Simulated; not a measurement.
# 10 H2CO in a periodic box: molecular dynamics

Aim: see how the packed molecules move, order and perhaps react. The start is relaxed first. Runs: 280 steps of 0.5 fs under a Langevin thermostat at 500 K; 200 steps of 0.5 fs under a Langevin thermostat at 500 K. The molecules were packed at random to 0.908 g/cm³.

Program: an electronic-structure code. Level of theory: DFT PBE+D3(BJ), plane waves, PAW, scalar-relativistic, no spin polarisation. These are calculated values, not measurements.

### Step 1. Starting point

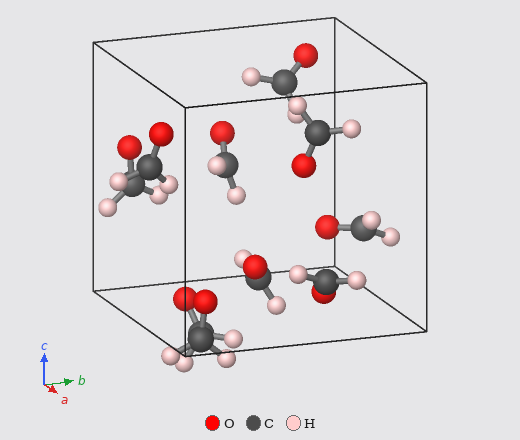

The starting structure, seen slightly off an axis (oxygen red, carbon dark grey, hydrogen pink). Each atom of the cell is drawn once.

Its coordinates follow in the input file.

### Step 2. Preparing the start

input.yaml

```yaml
accuracy: low
crystal:
  lattice:
    - [8.188244, 0.0, 0.0]
    - [0.0, 8.188244, 0.0]
    - [0.0, 0.0, 8.188244]
  atoms:
    - { symbol: O, position: [0.0378766, 0.4927235, 0.5794265] }
    - { symbol: C, position: [0.1472059, 0.4630374, 0.4826315] }
    - { symbol: H, position: [0.2541055, 0.3879758, 0.515933] }
    - { symbol: H, position: [0.1456021, 0.5095081, 0.3561063] }
    - { symbol: O, position: [0.305673, 0.8259635, 0.2385938] }
    - { symbol: C, position: [0.4026847, 0.9386172, 0.2486583] }
    - { symbol: H, position: [0.5207436, 0.9261574, 0.3125142] }
    - { symbol: H, position: [0.3780583, 1.0595746, 0.1944956] }
    - { symbol: O, position: [0.6380141, 0.6017266, 0.5954145] }
    - { symbol: C, position: [0.6767278, 0.6447396, 0.7327264] }
    - { symbol: H, position: [0.6459384, 0.5721038, 0.8420278] }
    - { symbol: H, position: [0.7448026, 0.7588015, 0.755671] }
    - { symbol: O, position: [0.1181442, 0.8075261, 0.8809178] }
    - { symbol: C, position: [0.1744929, 0.6970986, 0.7982498] }
    - { symbol: H, position: [0.2481772, 0.7205341, 0.6878318] }
    - { symbol: H, position: [0.1550784, 0.5673096, 0.8290498] }
    - { symbol: O, position: [0.8023864, 0.6217003, 0.1306216] }
    - { symbol: C, position: [0.926074, 0.5849698, 0.2051581] }
    - { symbol: H, position: [0.9465874, 0.4607664, 0.2533603] }
    - { symbol: H, position: [1.0246848, 0.6737979, 0.2287424] }
    - { symbol: O, position: [0.7416953, 0.1540343, 1.1197625] }
    - { symbol: C, position: [0.7436568, 0.1344709, 0.9720572] }
    - { symbol: H, position: [0.7516178, 0.2379738, 0.8860658] }
    - { symbol: H, position: [0.7375848, 0.0121264, 0.9157927] }
    - { symbol: O, position: [0.1188257, 0.0774483, 0.5844412] }
    - { symbol: C, position: [0.1148627, 0.0893349, 0.4359608] }
    - { symbol: H, position: [0.0955219, 0.2074355, 0.3739211] }
    - { symbol: H, position: [0.1303866, -0.0173178, 0.354998] }
    - { symbol: O, position: [0.256103, 0.2565621, 0.9934734] }
    - { symbol: C, position: [0.321963, 0.2965294, 0.8659254] }
    - { symbol: H, position: [0.4135085, 0.3953159, 0.860322] }
    - { symbol: H, position: [0.2938478, 0.2362357, 0.7486866] }
    - { symbol: O, position: [0.6000001, 0.4141853, 0.1966696] }
    - { symbol: C, position: [0.4857077, 0.4712293, 0.119945] }
    - { symbol: H, position: [0.3580152, 0.4582121, 0.1611263] }
    - { symbol: H, position: [0.5033246, 0.5391858, 0.0048698] }
    - { symbol: O, position: [0.523308, 0.0547076, 0.7461438] }
    - { symbol: C, position: [0.4839206, 0.0207969, 0.6064938] }
    - { symbol: H, position: [0.446739, 0.1150069, 0.5175402] }
    - { symbol: H, position: [0.4831679, -0.1060728, 0.5609497] }
basis:
  ecutwfc: 420.0
kpoints:
  mp_grid: { grid: [1, 1, 1] }
hamiltonian:
  xc: pbe
  dispersion: d3bj
scf:
  occupations: { method: fermi_dirac, width: 0.02 }
  lower_state_search: "off"
relax:
  f_tol: 0.3
  max_steps: 15
  adjacent_minimum: "off"
```

Launch:

```console
dft run input.yaml --threads 1 --pin off --max-ram 3072MiB --backend cpu --events-out ev --progress --plain --runs-dir out
```

Output, shortened:

```text
Warning: RAYON_NUM_THREADS=1 ignored (pool sized by the plan → 1); use --threads N
[...]
Pseudopotentials: kind: paw
Pseudopotential: O, paw, valence charge 6, recommended cutoff 420 eV (normal), O.paw
Pseudopotential: C, paw, valence charge 4, recommended cutoff 420 eV (normal), C.paw
Pseudopotential: H, paw, valence charge 1, recommended cutoff 420 eV (normal), H.paw
Functional definition: PBE
[...]
Crystal: 40 atoms, lattice volume = 549.000 Å³
Basis set: ecut = 420 eV, 10827 PW (Γ), exchange–correlation on 120×120×120 points (8 copies of the dense FFT grid, shifted against one another)
Bands: 100, of which v1, the nominal top of the filled ones, is band 60 counted from 1 (59 counted from 0)
Symmetry: 1 space group operations
Space group: P1 (ITA 1), of the structure as read, at distance tolerance 8.2e-5 Å
k-points: 1
[...]
SCF iter   1: F=—  HF=-8489.821107 eV  |F-HF|=—  |Δ(HF+E_count)|=         —  Δρ=8.37e-3  dr2=3.39e-1  ethr=1.77e-3  ⟨swp⟩=6.0  Hψ=452  notcnv=0  defer=8
[...]
relax step   1: F+E_penalty+E_count = -8489.72144272 eV  Δ(F+E_penalty+E_count) = +0.000e0 eV  max|allowed force component| = 1.556e0 eV/Å  Δτ_max = 0.0000 Å  (7 SCF iters, dr2 threshold 1.00e-4 eV, accepted)
[...]
relax step   3: F+E_penalty+E_count = -8490.67514327 eV  Δ(F+E_penalty+E_count) = -5.770e-1 eV  max|allowed force component| = 1.136e0 eV/Å  Δτ_max = 0.1948 Å  (6 SCF iters, dr2 threshold 1.00e-4 eV, accepted)
[...]
relax step   4: F+E_penalty+E_count = -8491.02779818 eV  Δ(F+E_penalty+E_count) = -3.527e-1 eV  max|allowed force component| = 1.080e0 eV/Å  Δτ_max = 0.2000 Å  (7 SCF iters, dr2 threshold 1.00e-4 eV, accepted)
```

### Step 3. The output, continued: start relaxed

Output, continued:

```text
preconditioner: auto → Resta (q_TF=auto, 2.118 Å⁻¹)  ε∞=2.6  [insulator: Δε(μ)=2.599 eV  Ē_g=12.427 eV  σ=0.020 eV  W_gap=1.00  n_scr=80 (ndim 8)  ℏωp=15.8 eV  f_vac=0.267  D(μ)=0.00/eV (n_scr^D=0)  ε∞_Penn≈2.6]
relax step   5: F+E_penalty+E_count = -8491.22708490 eV  Δ(F+E_penalty+E_count) = -1.993e-1 eV  max|allowed force component| = 1.183e0 eV/Å  Δτ_max = 0.2000 Å  (6 SCF iters, dr2 threshold 1.00e-4 eV, accepted)
preconditioner: auto → Resta (q_TF=auto, 2.118 Å⁻¹)  ε∞=2.6  [insulator: Δε(μ)=2.670 eV  Ē_g=12.451 eV  σ=0.020 eV  W_gap=1.00  n_scr=80 (ndim 8)  ℏωp=15.8 eV  f_vac=0.264  D(μ)=0.00/eV (n_scr^D=0)  ε∞_Penn≈2.6]
relax step   6: F+E_penalty+E_count = -8491.40826457 eV  Δ(F+E_penalty+E_count) = -1.812e-1 eV  max|allowed force component| = 9.284e-1 eV/Å  Δτ_max = 0.2000 Å  (7 SCF iters, dr2 threshold 1.00e-4 eV, accepted)
preconditioner: auto → Resta (q_TF=auto, 2.118 Å⁻¹)  ε∞=2.6  [insulator: Δε(μ)=2.711 eV  Ē_g=12.459 eV  σ=0.020 eV  W_gap=1.00  n_scr=80 (ndim 8)  ℏωp=15.8 eV  f_vac=0.262  D(μ)=0.00/eV (n_scr^D=0)  ε∞_Penn≈2.6]
relax step   7: F+E_penalty+E_count = -8491.51132347 eV  Δ(F+E_penalty+E_count) = -1.031e-1 eV  max|allowed force component| = 8.079e-1 eV/Å  Δτ_max = 0.1927 Å  (7 SCF iters, dr2 threshold 1.00e-4 eV, accepted)
preconditioner: auto → Resta (q_TF=auto, 2.118 Å⁻¹)  ε∞=2.6  [insulator: Δε(μ)=2.753 eV  Ē_g=12.430 eV  σ=0.020 eV  W_gap=1.00  n_scr=80 (ndim 8)  ℏωp=15.8 eV  f_vac=0.264  D(μ)=0.00/eV (n_scr^D=0)  ε∞_Penn≈2.6]
relax step   8: F+E_penalty+E_count = -8491.52830429 eV  Δ(F+E_penalty+E_count) = -1.698e-2 eV  max|allowed force component| = 1.031e0 eV/Å  Δτ_max = 0.1947 Å  (7 SCF iters, dr2 threshold 1.00e-4 eV, accepted)
preconditioner: auto → Resta (q_TF=auto, 2.118 Å⁻¹)  ε∞=2.6  [insulator: Δε(μ)=2.873 eV  Ē_g=12.474 eV  σ=0.020 eV  W_gap=1.00  n_scr=80 (ndim 8)  ℏωp=15.8 eV  f_vac=0.261  D(μ)=0.00/eV (n_scr^D=0)  ε∞_Penn≈2.6]
relax step   9: F+E_penalty+E_count = -8491.70935244 eV  Δ(F+E_penalty+E_count) = -1.810e-1 eV  max|allowed force component| = 1.264e-1 eV/Å  Δτ_max = 0.2000 Å  (7 SCF iters, dr2 threshold 1.00e-4 eV, accepted)
preconditioner: auto → Resta (q_TF=auto, 2.118 Å⁻¹)  ε∞=2.6  [insulator: Δε(μ)=2.806 eV  Ē_g=12.441 eV  σ=0.020 eV  W_gap=1.00  n_scr=80 (ndim 8)  ℏωp=15.8 eV  f_vac=0.258  D(μ)=0.00/eV (n_scr^D=0)  ε∞_Penn≈2.6]
relax step  10: F+E_penalty+E_count = -8491.70936586 eV  Δ(F+E_penalty+E_count) = -1.343e-5 eV  max|allowed force component| = 1.273e-1 eV/Å  Δτ_max = 0.0000 Å  (5 SCF iters, accepted)
Free energy (F): -8491.709366 eV
Harris-Foulkes:  -8491.709366 eV  (|F-HF|=1.09e-8)
Internal energy: -8491.709366 eV  (E = F + TS)
E sigma→0 (E₀):  -8491.709366 eV
Fermi energy:    -0.292871 eV
--- Per-component energies (eV) ---
  E_band       = -1136.631511
  E_kinetic    = 2891.807453
  E_local      = -9215.256400  (includes V_loc(G=0)·N_el)
  E_nonlocal   = 795.060531
  E_hartree    = 3281.177675
  E_xc         = -1372.938859
  E_vxc        = -1732.499123  (∫ρ·V_xc dr)
  E_paw        = -2584.580426  (= ΣΔE_a)
  E_vpaw       = -438.094265  (= ΣTr[D̂ρ^β])
  E_aug_tail   = -0.002734  (compensation charges beyond the density's cutoff)
  E_ewald      = -2285.340273
  E_disp       = -1.636334  (pairwise vdW)
  E_smearing   = -0.000000  (= −TS)
  E_closure    = 0.000000  (closes the sum)
  Σ components = -8491.709366   (vs F -8491.709366, Δ=0.00e0)
--- Forces (eV/Å), atoms counted from 1 ---
  atom   1  O      0.07597661    -0.01189684    -0.07309358
  atom   2  C     -0.02916973    -0.03581438     0.08942479
  atom   3  H      0.01359999     0.02350819    -0.03029582
  atom   4  H     -0.03425439     0.02638334     0.05051748
  atom   5  O     -0.02776515     0.04620008    -0.02488087
  atom   6  C      0.07406958    -0.05026445    -0.02253901
  atom   7  H     -0.02914587     0.05549521    -0.01336527
  atom   8  H     -0.02174633    -0.05336668     0.04474818
  atom   9  O      0.04099495     0.03534458     0.03947907
  atom  10  C      0.01862385    -0.06169479     0.11985391
  atom  11  H     -0.01607029    -0.00599988    -0.06934164
  atom  12  H     -0.05257399     0.01133916    -0.09180669
  atom  13  O      0.02648682    -0.07476136    -0.02324641
  atom  14  C     -0.01231006     0.05742879    -0.03637371
  atom  15  H     -0.00493279    -0.01733993     0.01653274
  atom  16  H      0.00831265     0.07172602     0.03576128
  atom  17  O     -0.00201064    -0.01000279     0.01909035
  atom  18  C      0.00445384    -0.05763397    -0.05432404
  atom  19  H      0.00475647     0.01155997     0.02252607
  atom  20  H      0.00244299    -0.00676467     0.00433964
  atom  21  O     -0.00212590     0.03596010    -0.06183199
  atom  22  C      0.01865495     0.07086368     0.07346083
  atom  23  H      0.00360186    -0.11720242     0.02387237
  atom  24  H     -0.00904044     0.02697454    -0.05168104
  atom  25  O      0.00884892     0.08164000     0.03313387
[...]
  atom  26  C      0.00517860    -0.08943629    -0.06946101
  atom  27  H      0.00130587    -0.02569759     0.05647165
  atom  28  H     -0.00114359     0.05386265    -0.02019477
  atom  29  O      0.07571581     0.06634641    -0.04182866
  atom  30  C     -0.07040932    -0.02836509     0.01119141
  atom  31  H     -0.05248107    -0.01901131     0.00409052
  atom  32  H      0.02074376     0.00214846     0.02463342
  atom  33  O     -0.12729417     0.09497557    -0.08308247
  atom  34  C      0.00278457    -0.05873454     0.07487727
  atom  35  H      0.08003345    -0.01754768    -0.00589920
  atom  36  H     -0.02655888    -0.05854227     0.02233678
  atom  37  O     -0.01757978    -0.04926797    -0.07543304
  atom  38  C      0.01160442     0.06661357    -0.00433301
  atom  39  H      0.00643375     0.00768432     0.02113689
  atom  40  H      0.03193509     0.00330344     0.06551310
  max |Σ_I F_I| component: 5.36e-5 eV/Å
--- Relaxed structure (10 steps of the walk, 10 accepted, 0 SCFs on fresh bases) ---
  F+E_penalty+E_count = -8491.70936586 eV   max|allowed force component| = 1.273e-1 eV/Å
  atoms:
    - { symbol: O, position: [0.048869614618625, 0.5101347125571613, 0.6243618837480447] }
    - { symbol: C, position: [0.15721185974040822, 0.5019707201016143, 0.5234084768971] }
    - { symbol: H, position: [0.2768123523983209, 0.44323307488354874, 0.5496972680865251] }
    - { symbol: H, position: [0.14348716146878357, 0.5538751214066392, 0.39823673953959354] }
    - { symbol: O, position: [0.37802555211904104, 0.7913250529916485, 0.21505376495411238] }
    - { symbol: C, position: [0.47139809525190757, 0.9049206682220627, 0.19554099376457443] }
    - { symbol: H, position: [0.6051749152869166, 0.8912884541155455, 0.2143524410436319] }
    - { symbol: H, position: [0.42839419101735443, 1.0284416937576955, 0.15692950271741474] }
    - { symbol: O, position: [0.5584892653119659, 0.6340342664837786, 0.6036841483578962] }
    - { symbol: C, position: [0.6643173032633302, 0.6407897508729943, 0.7071600952801922] }
    - { symbol: H, position: [0.6697997807082651, 0.5530703199610825, 0.8111932593387245] }
    - { symbol: H, position: [0.7621983109185629, 0.735280135950532, 0.7072559275632389] }
    - { symbol: O, position: [0.0973374866456761, 0.8660491019963851, 0.9321648417138318] }
    - { symbol: C, position: [0.1804063328343787, 0.7645896630632891, 0.8637529953592173] }
    - { symbol: H, position: [0.25127501085355064, 0.7940745185934796, 0.7514455650301589] }
    - { symbol: H, position: [0.18963604569183415, 0.6359985355611721, 0.9085188770547509] }
    - { symbol: O, position: [0.7663269332604848, 0.6705813397371405, 0.07742516150333881] }
    - { symbol: C, position: [0.866184221917921, 0.6074098241052946, 0.1666983982751082] }
    - { symbol: H, position: [0.8467722982988103, 0.482807369537739, 0.21776575929005354] }
    - { symbol: H, position: [0.9818688336897696, 0.6720953867058621, 0.19881031522109252] }
    - { symbol: O, position: [0.8135037232747085, 0.12902303291259096, 1.1423153703195288] }
    - { symbol: C, position: [0.8176651155687837, 0.10414381214698117, 0.9962544334077084] }
    - { symbol: H, position: [0.8461242081324956, 0.20457130603652274, 0.9080768838140267] }
    - { symbol: H, position: [0.7931885082052654, -0.01871188065221427, 0.9445714508707252] }
    - { symbol: O, position: [0.15712346493180185, 0.054681056684486494, 0.486414628517358] }
    - { symbol: C, position: [0.11606224526358123, 0.0807290898696632, 0.34621927984242395] }
    - { symbol: H, position: [0.07679738068632029, 0.2033425436524168, 0.3025902051632995] }
    - { symbol: H, position: [0.11612075308395023, -0.017844236955834168, 0.25261525192805057] }
    - { symbol: O, position: [0.22056620449842285, 0.25437378499881924, 1.0022515959999596] }
    - { symbol: C, position: [0.2585217531381262, 0.26068933184619386, 0.8589438275947574] }
    - { symbol: H, position: [0.3619176855744836, 0.338697223371991, 0.8159329851061794] }
    - { symbol: H, position: [0.1925709045135943, 0.18988512196833388, 0.7636462916356831] }
    - { symbol: O, position: [0.513901317627319, 0.34848104547938746, 0.29843178323468067] }
    - { symbol: C, position: [0.4470583018341569, 0.44101298174113907, 0.2034473897231342] }
    - { symbol: H, position: [0.3159683066538214, 0.4747527302837236, 0.21434513742308753] }
    - { symbol: H, position: [0.5141900599795116, 0.49901424122133603, 0.10021660661195979] }
    - { symbol: O, position: [0.5136205736097952, 0.03470125360121169, 0.7547679190224641] }
    - { symbol: C, position: [0.4976031636316956, 0.03354538024452848, 0.606896898706293] }
    - { symbol: H, position: [0.4883119803000675, 0.1481710773971191, 0.5345082686643402] }
    - { symbol: H, position: [0.4920136841961922, -0.0831963064530608, 0.5373727776757394] }
```

Run time: 34 s. Hardware: 1 thread of AMD EPYC 7R43 (Zen 3), shared host; peak memory 0.58 GiB.

Relaxation path:

```tsv
step	energy from step 1 (eV/cell)	largest force component (eV/Å)
1	0.0000	1.5559
2	-0.3767	1.7493
3	-0.9537	1.1358
4	-1.3064	1.0804
5	-1.5056	1.1826
6	-1.6868	0.9284
7	-1.7899	0.8079
8	-1.8069	1.0312
9	-1.9879	0.1264
10	-1.9879	0.1273
```

Step 1 is the start. Step 10 solves the same geometry again.

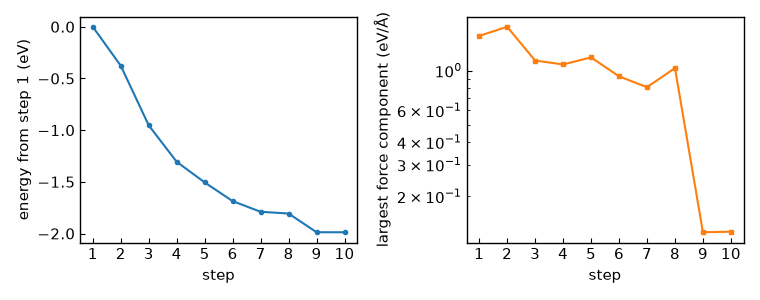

How energy and force went from step to step.

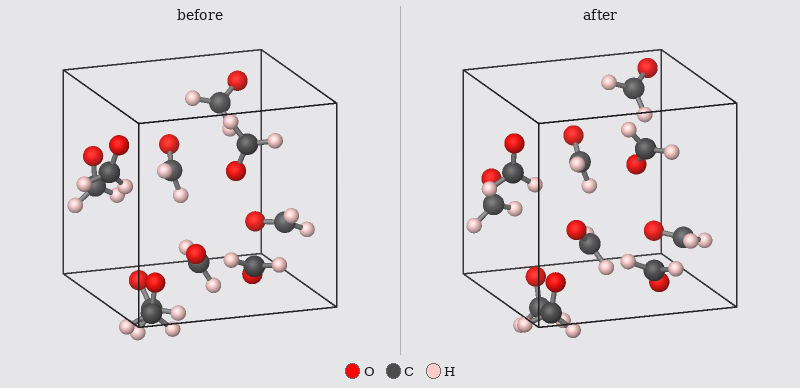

Before and after, at one scale. Each atom of the cell is drawn once.

The atom that moved most is O33, by 1.22 Å.

(Continued in part 2 of 3.)
